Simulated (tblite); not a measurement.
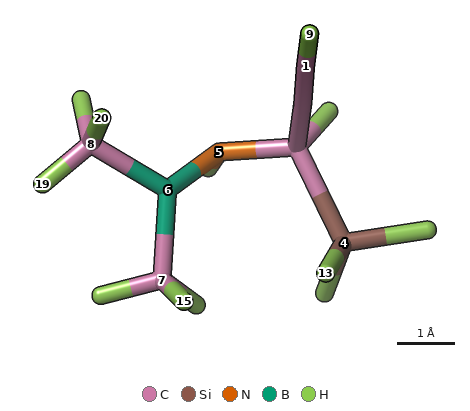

The starting structure (stick view, seen at a tilt; atoms are numbered from 1 in the order of the input).

# Geometry relaxation, with input and output: C5H12BNSi (part 1 of 2)

C5H12BNSi, computed with GFN2-xTB geometry optimisation, gas phase (tblite 0.8.0).

It belongs to a series of runs on one base structure; here: H on C replaced by ethynyl.

**The input**
```
{"job": {"kind": "relax", "xc": "GFN2-xTB", "basis": "xTB"}, "charge": 0, "multiplicity": 1}
C     -1.493100     0.041200     2.629000
C     -1.401900    -0.396800     1.501700
C     -1.243300    -0.940700     0.137300
Si    -2.030900     0.193600    -1.139400
N      0.133500    -1.166400    -0.097900
B      1.026600     0.029900    -0.011700
C      1.160200     1.019300    -1.243800
C      2.350200    -0.147000     0.897700
H     -1.603700     0.427700     3.612800
H     -1.798800    -1.926100     0.172800
H     -3.506600     0.017700    -1.032800
H     -1.644900    -0.167700    -2.495700
H     -1.739800     1.575000    -0.775100
H      0.357900    -1.798700    -0.903900
H      0.754700     2.040900    -0.974400
H      2.241800     1.117000    -1.485100
H      0.590400     0.632000    -2.099800
H      2.518500    -1.236500     1.066300
H      3.208400     0.311400     0.385300
H      2.115700     0.384800     1.853600
```

The first line tells a small driver script what to run in tblite; the rest is the geometry in Å.

Command:
```bash
OMP_NUM_THREADS=1 python <driver script> task.json out
```

**What the program printed**
```
step      E/eV     max force
  0    -614.77700    2.166
  1    -615.01883    2.568
  2    -615.00000    4.993
  3    -615.19374    0.654
  4    -615.22653    0.528
  5    -615.25818    0.505
  6    -615.27878    0.321
  7    -615.30329    0.351
  8    -615.32326    0.338
  9    -615.33933    0.312
 10    -615.34970    0.283
 11    -615.35884    0.271
 12    -615.36826    0.324
 13    -615.37621    0.282
 14    -615.38194    0.157
 15    -615.38636    0.143
 16    -615.39045    0.136
 17    -615.39433    0.176
 18    -615.39784    0.158
 19    -615.40111    0.136
 20    -615.40428    0.171
 21    -615.40740    0.159
 22    -615.41095    0.149
 23    -615.41620    0.190
 24    -615.42562    0.261
 25    -615.44033    0.500
 26    -615.46037    0.578
 27    -615.49719    0.909
 28    -615.47126    2.286
 29    -615.54352    1.535
 30    -615.55580    0.767
 31    -615.62283    0.712
 32    -615.67104    1.495
 33    -615.72399    0.785
 34    -615.78433    0.492
 35    -615.80626    0.426
 36    -615.85192    0.554
 37    -615.89931    0.535
 38    -615.92453    1.346
 39    -615.97691    0.466
 40    -616.00123    0.536
 41    -616.02961    0.513
 42    -616.05359    0.418
 43    -616.07430    0.340
 44    -616.09229    0.309
 45    -616.10992    0.311
 46    -616.12322    0.290
 47    -616.13106    0.160
 48    -616.13533    0.160
 49    -616.13900    0.132
 50    -616.14386    0.186
 51    -616.14902    0.173
 52    -616.15348    0.141
 53    -616.15780    0.165
 54    -616.16304    0.189
 55    -616.16999    0.221
 56    -616.17913    0.225
 57    -616.19073    0.344
 58    -616.20374    0.331
 59    -616.21768    0.237
 60    -616.23073    0.243
 61    -616.24168    0.254
 62    -616.25159    0.231
 63    -616.25953    0.234
 64    -616.26505    0.204
 65    -616.26950    0.225
 66    -616.27431    0.194
 67    -616.28122    0.162
 68    -616.28684    0.194
 69    -616.29148    0.139
 70    -616.29425    0.116
 71    -616.29671    0.120
 72    -616.30018    0.141
 73    -616.30452    0.304
 74    -616.30875    0.197
 75    -616.31302    0.326
 76    -616.31723    0.243
 77    -616.32223    0.218
 78    -616.32538    0.169
 79    -616.32902    0.162
 80    -616.33108    0.106
 81    -616.33295    0.110
 82    -616.33508    0.141
 83    -616.33771    0.133
 84    -616.33982    0.167
 85    -616.34153    0.092
 86    -616.34304    0.087
 87    -616.34444    0.104
 88    -616.34546    0.060
 89    -616.34612    0.078
 90    -616.34659    0.066
 91    -616.34704    0.065
 92    -616.34752    0.053
 93    -616.34796    0.045
 94    -616.34839    0.050
 95    -616.34878    0.042
 96    -616.34913    0.052
 97    -616.34948    0.051
 98    -616.34987    0.062
 99    -616.35024    0.051
100    -616.35054    0.045
101    -616.35081    0.057
102    -616.35118    0.062
103    -616.35181    0.094
104    -616.35271    0.104
105    -616.35362    0.070
106    -616.35421    0.055
107    -616.35457    0.051
108    -616.35496    0.058
109    -616.35559    0.062
110    -616.35637    0.060
111    -616.35701    0.054
112    -616.35753    0.051
113    -616.35804    0.089
114    -616.35860    0.049
115    -616.35925    0.065
116    -616.35984    0.050
117    -616.36038    0.061
118    -616.36118    0.065
119    -616.36236    0.088
120    -616.36382    0.127
121    -616.36535    0.098
122    -616.36656    0.109
123    -616.36764    0.143
124    -616.36857    0.074
125    -616.36953    0.065
126    -616.37010    0.084
127    -616.37093    0.100
128    -616.37208    0.073
129    -616.37342    0.081
130    -616.37466    0.152
131    -616.37533    0.081
132    -616.37656    0.087
133    -616.37758    0.063
134    -616.37881    0.073
135    -616.38025    0.069
136    -616.38209    0.073
137    -616.38350    0.087
138    -616.38470    0.086
139    -616.38645    0.085
140    -616.38828    0.078
141    -616.39016    0.104
142    -616.39164    0.088
143    -616.39285    0.127
144    -616.39417    0.124
145    -616.39560    0.118
146    -616.39697    0.157
147    -616.39894    0.118
148    -616.40077    0.110
149    -616.40250    0.100
150    -616.40361    0.090
151    -616.40441    0.090
152    -616.40511    0.050
153    -616.40572    0.043
154    -616.40654    0.066
155    -616.40736    0.072
156    -616.40833    0.056
157    -616.40921    0.060
158    -616.40986    0.084
159    -616.41027    0.079
160    -616.41079    0.069
161    -616.41128    0.047
162    -616.41169    0.043
163    -616.41212    0.058
164    -616.41273    0.086
165    -616.41339    0.072
166    -616.41400    0.050
167    -616.41442    0.043
168    -616.41472    0.051
169    -616.41496    0.035
170    -616.41523    0.044
171    -616.41556    0.047
172    -616.41587    0.041
173    -616.41618    0.039
174    -616.41645    0.044
175    -616.41670    0.054
176    -616.41698    0.075
177    -616.41730    0.076
178    -616.41765    0.045
179    -616.41801    0.057
180    -616.41840    0.064
181    -616.41887    0.085
182    -616.41943    0.120
183    -616.42000    0.082
184    -616.42044    0.055
185    -616.42069    0.032
186    -616.42085    0.020
187    -616.42098    0.041
188    -616.42109    0.021
189    -616.42120    0.025
190    -616.42133    0.029
191    -616.42147    0.030
192    -616.42160    0.024
193    -616.42172    0.023
194    -616.42183    0.027
195    -616.42195    0.028
196    -616.42208    0.026
197    -616.42223    0.022
198    -616.42239    0.031
199    -616.42260    0.042
200    -616.42291    0.055
201    -616.42333    0.061
202    -616.42394    0.063
203    -616.42444    0.049
204    -616.42508    0.057
205    -616.42537    0.037
206    -616.42569    0.056
207    -616.42590    0.056
208    -616.42625    0.049
209    -616.42653    0.047
210    -616.42674    0.033
211    -616.42686    0.023
212    -616.42694    0.020
213    -616.42701    0.027
214    -616.42707    0.015
215    -616.42713    0.013
216    -616.42719    0.015
217    -616.42722    0.016
218    -616.42728    0.018
219    -616.42732    0.017
220    -616.42738    0.014
221    -616.42744    0.018
222    -616.42753    0.021
223    -616.42763    0.023
224    -616.42776    0.029
225    -616.42792    0.042
226    -616.42812    0.036
227    -616.42847    0.049
228    -616.42876    0.058
229    -616.42904    0.065
230    -616.42950    0.056
231    -616.42995    0.046
232    -616.43039    0.076
233    -616.43053    0.057
234    -616.43093    0.031
235    -616.43116    0.039
236    -616.43136    0.026
237    -616.43161    0.024
238    -616.43165    0.021
239    -616.43169    0.014
240    -616.43172    0.015
241    -616.43173    0.012
242    -616.43174    0.007
```

**Trajectory as extended XYZ (Å, eV, eV/Å), 11 of the 243 frames kept, from step=0 to step=242**
```
20
Properties=species:S:1:pos:R:3:forces:R:3 step=0 energy=-614.77700
C    -1.4931    0.0412    2.6290    0.0580  -0.3930  -1.1420
C    -1.4019   -0.3968    1.5017   -0.0990   0.3850   0.8290
C    -1.2433   -0.9407    0.1373   -1.4260  -0.7830   1.2760
Si   -2.0309    0.1936   -1.1394   -1.4720   0.5490  -0.1740
N     0.1335   -1.1664   -0.0979    1.9310  -0.3150  -0.4810
B     1.0266    0.0299   -0.0117    1.2240  -1.6250  -0.7430
C     1.1602    1.0193   -1.2438   -0.3320   0.9520   0.4380
C     2.3502   -0.1470    0.8977   -1.0200   0.0430   0.0920
H    -1.6037    0.4277    3.6128    0.0720  -0.1840  -0.4760
H    -1.7988   -1.9261    0.1728    0.4480   0.5660  -0.1490
H    -3.5066    0.0177   -1.0328    0.3330   0.0500  -0.0540
H    -1.6449   -0.1677   -2.4957    0.1190  -0.0680  -0.1100
H    -1.7398    1.5750   -0.7751    0.0540   0.0940  -0.1250
H     0.3579   -1.7987   -0.9039   -0.4370   0.9060   1.0520
H     0.7547    2.0409   -0.9744    0.5730  -0.9760  -0.5380
H     2.2418    1.1170   -1.4851   -0.9480   0.1570  -0.1080
H     0.5904    0.6320   -2.0998    0.4200   0.4620   0.1390
H     2.5185   -1.2365    1.0663    0.0580   1.0770   0.2030
H     3.2084    0.3114    0.3853   -0.2300  -0.2450   0.6600
H     2.1157    0.3848    1.8536    0.6740  -0.6510  -0.5890
20
Properties=species:S:1:pos:R:3:forces:R:3 step=24 energy=-615.42562
C    -1.5156    0.0693    2.5758    0.0250  -0.0210  -0.1910
C    -1.3807   -0.3514    1.4599    0.0060   0.0200   0.2090
C    -1.2026   -0.8924    0.1247   -0.1900   0.0620   0.0460
Si   -2.1667    0.2290   -1.1176   -0.1570   0.1360  -0.1570
N     0.2119   -1.1693   -0.0998   -0.1340  -0.0840  -0.1430
B     1.2515   -0.1651   -0.2081   -0.0190   0.0120   0.0000
C     1.2089    1.0237   -1.2480   -0.0570   0.1520  -0.0670
C     2.4068   -0.2263    0.8564    0.0410   0.0110   0.0770
H    -1.6458    0.4500    3.5472    0.0180  -0.0170  -0.0850
H    -1.7277   -1.8582    0.1168    0.0520  -0.0490   0.0140
H    -3.6158    0.0098   -0.9428    0.2050  -0.0270   0.0390
H    -1.7915   -0.2121   -2.4674   -0.0090   0.0430   0.0180
H    -1.9000    1.6543   -0.9027    0.0390  -0.1130  -0.0310
H     0.3395   -1.9627   -0.7077    0.0860  -0.1310   0.2090
H     0.7985    1.9109   -0.7804   -0.1360   0.1670   0.0810
H     2.1902    1.3150   -1.6077    0.1670  -0.0650   0.0440
H     0.6005    0.8109   -2.1204   -0.1300  -0.0110  -0.0640
H     2.6429   -1.2206    1.2209    0.0470  -0.0420  -0.0420
H     3.3227    0.2922    0.5913    0.0430  -0.0360  -0.0040
H     1.9680    0.3039    1.7066    0.1030  -0.0080   0.0470
20
Properties=species:S:1:pos:R:3:forces:R:3 step=48 energy=-616.13533
C    -1.4846    0.0753    2.3995   -0.1140   0.0010   0.0190
C    -1.5418   -0.4340    1.3160    0.0060   0.0140   0.0720
C    -1.2559   -0.9496   -0.0119    0.0290   0.0160  -0.0190
Si   -2.1704    0.2162   -1.2371    0.0270  -0.0360   0.0160
N     0.1967   -1.0759   -0.0551    0.0490  -0.0840   0.0050
B     1.1993   -0.1181   -0.2066    0.0950  -0.0160  -0.0070
C     1.1154    1.1497   -1.1508   -0.0150   0.0310  -0.0040
C     2.4612   -0.3254    0.7436    0.0320  -0.0160   0.0210
H    -1.5274    0.5128    3.3504   -0.0600  -0.0080   0.0840
H    -1.6892   -1.9543   -0.1195   -0.0340   0.0410   0.0100
H    -3.5872    0.0112   -0.9064   -0.0010  -0.0120  -0.0480
H    -1.9090   -0.2059   -2.6123    0.0340   0.0090  -0.0180
H    -1.8441    1.6168   -0.9851   -0.0070  -0.0210  -0.0300
H     0.4854   -1.8646    0.5149   -0.1530   0.0460   0.0110
H     0.7242    1.9963   -0.5928    0.0290   0.1100   0.0160
H     2.1033    1.4303   -1.5112   -0.0130   0.0480   0.0360
H     0.4795    1.0277   -2.0233   -0.0460  -0.0940  -0.0010
H     2.6568   -1.3734    0.9691    0.0910   0.0210  -0.0510
H     3.3890    0.1373    0.4169   -0.0270  -0.0450  -0.0400
H     2.1938    0.1383    1.6984    0.0790  -0.0050  -0.0710
20
Properties=species:S:1:pos:R:3:forces:R:3 step=73 energy=-616.30452
C    -1.9340    0.0410    2.5460   -0.0020  -0.0620  -0.2010
C    -1.7165   -0.3196    1.4228   -0.1210   0.0850   0.2660
C    -1.2549   -0.8049    0.1387   -0.0520   0.0230  -0.1350
Si   -2.0598    0.2249   -1.2836   -0.0650   0.0240   0.0070
N     0.1939   -0.9429    0.2361    0.0880   0.1290  -0.0490
B     1.2413   -0.1060   -0.1209    0.0740   0.0870  -0.0300
C     1.0681    1.1566   -1.0655   -0.0300   0.0740  -0.0040
C     2.6822   -0.4179    0.4934   -0.0250  -0.0680  -0.1000
H    -2.1772    0.3580    3.5140   -0.0440   0.0600   0.0530
H    -1.6774   -1.8133    0.0066    0.0120  -0.0740   0.0000
H    -3.4971   -0.0898   -1.1856    0.0940  -0.0200   0.0180
H    -1.5646   -0.2621   -2.5783   -0.0240   0.0160   0.1020
H    -1.9267    1.6762   -1.1244    0.0330  -0.1360   0.0250
H     0.4160   -1.6783    0.8933    0.0240  -0.0740  -0.0020
H     0.6297    1.9829   -0.5069    0.0410   0.0190  -0.0060
H     2.0197    1.5049   -1.4612   -0.0100   0.0210   0.0330
H     0.4143    0.9767   -1.9152    0.0490  -0.0250  -0.0150
H     2.8692   -1.4830    0.5960    0.0230  -0.1100   0.0280
H     3.4934   -0.0015   -0.0990   -0.0090  -0.0060  -0.0070
H     2.7751    0.0089    1.4907   -0.0560   0.0370   0.0170
```

The GFN2-xTB geometry optimisation behind this (20 atoms in its input) took 2 s on one thread of Arm Neoverse V1, with a peak memory of 0.18 GiB. The host was shared, so the time is rough.
